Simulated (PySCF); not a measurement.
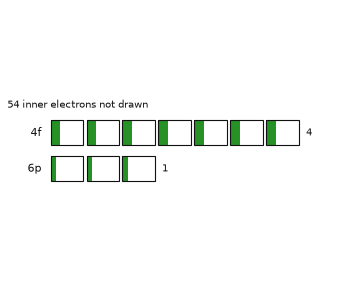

The outer shells of the nominal configuration: a box for each of the 2l + 1 orbitals, shaded by the share of the shell that is filled, with the electron count at the right.

Run report: Nd⁺, atomic calculation

- system: Nd⁺, configuration 1s2 2s2 2p6 3s2 3p6 3d10 4s2 4p6 4d10 4f4 5s2 5p6 6p1, multiplicity 6.
- method: unrestricted PBE0, ANO-RCC-VTZP, spin-free X2C-1e, Gaussian nucleus (PySCF)

**Results in brief**

- outcome: converged
- total energy: −9622.2674 hartree
- ⟨S²⟩: 8.752
- ⟨L²⟩: 36.01
- SCF iterations: 6
- hardware: 1 CPU thread, shared host
- CPU time: 3.8 s (integrals apart)

**Remarks**

The driver held the occupations shell by shell, and empty s and d levels lie below the filled 6p. This is not the ground configuration of the species. ⟨L²⟩ departs from that of the intended term, so the determinant mixes terms.

**The input**
```python
from pyscf import gto, scf, dft, mp, cc
import basis_set_exchange as bse
mol = gto.M(atom="Nd 0 0 0", charge=1, spin=5, symmetry="D2h",
            basis=gto.basis.parse(bse.get_basis("ANO-RCC-VTZP", elements=["Nd"], fmt="nwchem")),
            nucmod="G")
mf = dft.UKS(mol, xc="PBE0").sfx2c1e()
mf.irrep_nelec = {'Ag': (9, 9), 'B1g': (2, 2), 'B2g': (2, 2), 'B3g': (2, 2), 'Au': (1, 0), 'B1u': (7, 4), 'B2u': (5, 4), 'B3u': (4, 4)}
mf.kernel()
```

The script is an equivalent of what the driver set up; the driver started from orbitals of its own, so the log can be shorter than this script's would be, and it computed the properties (radii, ⟨L²⟩, response) afterwards. It held the occupations shell by shell, which the script's counts by irreducible representation don't always enforce.

**The program's output (extracts)**
```
damping factor = 0
level_shift factor = 0
DIIS = <class 'pyscf.scf.diis.CDIIS'>
diis_start_cycle = 1
diis_space = 10
diis_damp = 0
SCF conv_tol = 1e-09
SCF conv_tol_grad = None
number electrons alpha = 32  beta = 27
XC functionals = PBE0
    C. Adamo and V. Barone.,  J. Chem. Phys. 110, 6158 (1999)
    M. Ernzerhof and G. E. Scuseria.,  J. Chem. Phys. 110, 5029 (1999)
cycle= 1 E= -9622.26666383734  delta_E= -0.0115  |g|= 0.0675  |ddm|= 0.157
cycle= 2 E= -9622.26664087015  delta_E= 2.3e-05  |g|= 0.0664  |ddm|= 0.044
cycle= 3 E= -9622.26743412988  delta_E= -0.000793  |g|= 0.00785  |ddm|= 0.0256
cycle= 4 E= -9622.26744692256  delta_E= -1.28e-05  |g|= 0.000404  |ddm|= 0.00469
cycle= 5 E= -9622.26744701587  delta_E= -9.33e-08  |g|= 3.17e-05  |ddm|= 0.000578
cycle= 6 E= -9622.26744701678  delta_E= -9.13e-10  |g|= 4.89e-06  |ddm|= 7.76e-05
converged SCF energy = -9622.26744701678  <S^2> = 8.7518648  2S+1 = 6.0006216
```

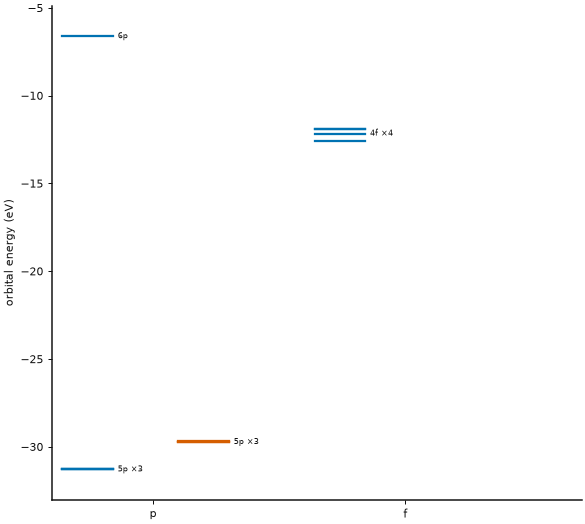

Orbital energies of the mean field, from the top down to −31.3 eV, by angular momentum, α spin at the left of each column and β at the right; ×n counts the orbitals under one label. Empty levels that the record names by l alone aren't drawn. The highest filled orbital is 6p α at −6.62 eV, the lowest empty one s α at −8.33 eV.
